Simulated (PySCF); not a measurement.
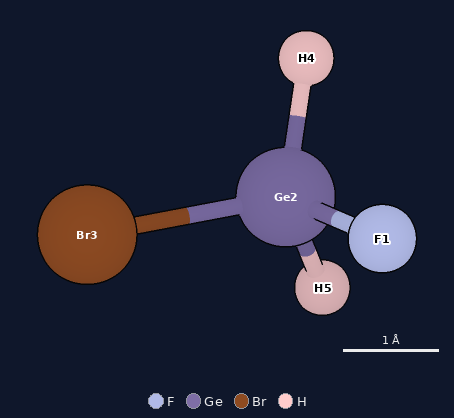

**Figure 1.** The input geometry (ball-and-stick view, seen at a tilt; atoms are numbered from 1 in the order of the input). Sticks mark near contacts. Bond lengths as drawn: Br–Ge 2.24 Å, F–Ge 1.71 Å and Ge–H 1.49 to 1.51 Å.

**GeH2BrF: geometry relaxation**

- system: GeH2BrF, SMILES [F][GeH2][Br]
- method: PBE0-D3(BJ)/def2-SVP geometry optimisation, gas phase (PySCF 2.14.0)

It belongs to a series of runs on one base structure; here: H on Ge replaced by Br.

### Input
```
{"job": {"xc": "PBE0", "basis": "def2-SVP", "d3": "d3bj", "grid": 1, "shake": 0.01, "kind": "geom"}, "charge": 0, "multiplicity": 1}
F     -0.884450     1.369270    -0.129370
Ge    -0.113630    -0.148910     0.002240
Br     2.083980     0.290110     0.026310
H     -0.545490    -0.671280     1.325040
H     -0.506830    -0.873170    -1.262110
```

The first line tells a small driver script what to run in PySCF; the rest is the geometry in Å.

Run on 1 CPU thread, shared host.

Launched with:
```bash
OMP_NUM_THREADS=1 python <driver script> task.json out
```

### Output
```
step   0  E = -4750.96499125  max force = 0.018708
step   1  E = -4750.96635157  max force = 0.020986
step   2  E = -4750.96772632  max force = 0.004665
step   3  E = -4750.96777336  max force = 0.000345
step   4  E = -4750.96777520  max force = 0.000279
optimisation converged
```

### Trajectory as extended XYZ (Å, eV, eV/Å), 5 frames, from step=0 to step=4
```
5
Properties=species:S:1:pos:R:3:forces:R:3 step=0 energy=-129280.34234
F    -0.8844    1.3693   -0.1294   -0.4919   0.9620  -0.0824
Ge   -0.1136   -0.1489    0.0022   -0.1571  -0.1240  -0.3795
Br    2.0840    0.2901    0.0263    0.8387   0.0414   0.0010
H    -0.5455   -0.6713    1.3250   -0.1833  -0.5017   0.7201
H    -0.5068   -0.8732   -1.2621   -0.0064  -0.3778  -0.2592
5
Properties=species:S:1:pos:R:3:forces:R:3 step=1 energy=-129280.37936
F    -0.6636    1.4130   -0.2749    0.5644  -1.0792   0.0920
Ge    0.1513   -0.1631   -0.1302   -0.4419   0.7010   0.0905
Br    2.4246    0.2150   -0.1220   -0.2416  -0.0187  -0.0034
H    -0.2581   -0.7728    1.2404    0.0843   0.2139  -0.3577
H    -0.2114   -0.9906   -1.3827    0.0349   0.1830   0.1787
5
Properties=species:S:1:pos:R:3:forces:R:3 step=2 energy=-129280.41677
F    -0.6407    1.3796   -0.2725    0.1262  -0.2157   0.0186
Ge    0.1523   -0.1673   -0.1275   -0.1268   0.2399   0.0004
Br    2.4103    0.2140   -0.1201   -0.0039  -0.0086   0.0008
H    -0.2625   -0.7524    1.2241    0.0038  -0.0003   0.0062
H    -0.2167   -0.9725   -1.3734    0.0008  -0.0152  -0.0260
5
Properties=species:S:1:pos:R:3:forces:R:3 step=3 energy=-129280.41805
F    -0.6314    1.3775   -0.2730    0.0002   0.0165  -0.0030
Ge    0.1497   -0.1649   -0.1272   -0.0176   0.0002  -0.0089
Br    2.4084    0.2080   -0.1186    0.0178  -0.0077   0.0020
H    -0.2655   -0.7485    1.2247   -0.0025  -0.0059   0.0071
H    -0.2184   -0.9706   -1.3753    0.0022  -0.0031   0.0028
5
Properties=species:S:1:pos:R:3:forces:R:3 step=4 energy=-129280.41810
F    -0.6274    1.3811   -0.2743   -0.0010   0.0143  -0.0032
Ge    0.1484   -0.1637   -0.1275    0.0003  -0.0086  -0.0007
Br    2.4094    0.2013   -0.1171    0.0051  -0.0078   0.0024
H    -0.2682   -0.7472    1.2246   -0.0033   0.0016   0.0004
H    -0.2195   -0.9701   -1.3751   -0.0012   0.0005   0.0011
```

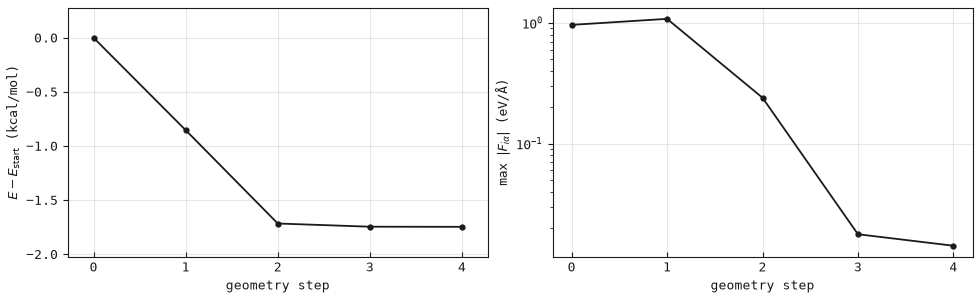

**Figure 2.** Progress of the relaxation, step by step (steps are counted from 0).

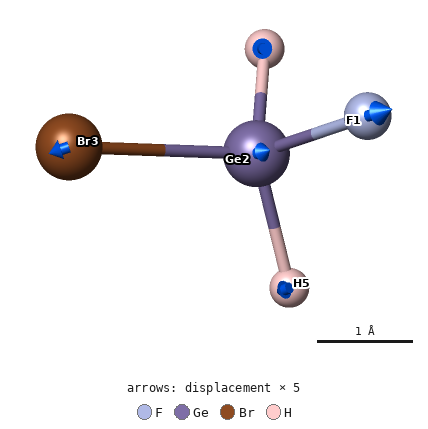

**Figure 3.** The starting structure with the displacements as blue arrows, magnified 5 times (ball-and-stick view, seen at a tilt). The two geometries are laid on each other by the best rigid fit. The atom that moves furthest after the best rigid fit is F1 (0.069 Å). Largest moves by element: F 0.069 Å, H 0.046 Å, Br 0.045 Å, Ge 0.042 Å. Distances before and after: Ge2–Br3 2.241 → 2.290 Å, Ge2–H4 1.486 → 1.530 Å, F1–Ge2 1.708 → 1.735 Å, Ge2–H5 1.509 → 1.530 Å. Among the angles that change: H4–Ge2–H5 120.1° → 117.0°, F1–Ge2–H4 104.5° → 107.0°, Br3–Ge2–H5 111.0° → 109.0°. Over 4 geometry steps the energy falls by 1.75 kcal/mol. Largest force component: 0.96 eV/Å at the start, 0.014 eV/Å at the end. (Atoms are counted from 1 in the order of the input.)

### Key numbers

```tsv
quantity	value
outcome	converged
total energy	−4750.967775 hartree
dipole moment	2.17 D
point group	Cs
wall time	16 s
peak memory	0.36 GiB
```

Hardware: one thread of Arm Neoverse V2. The machine was shared with other jobs.
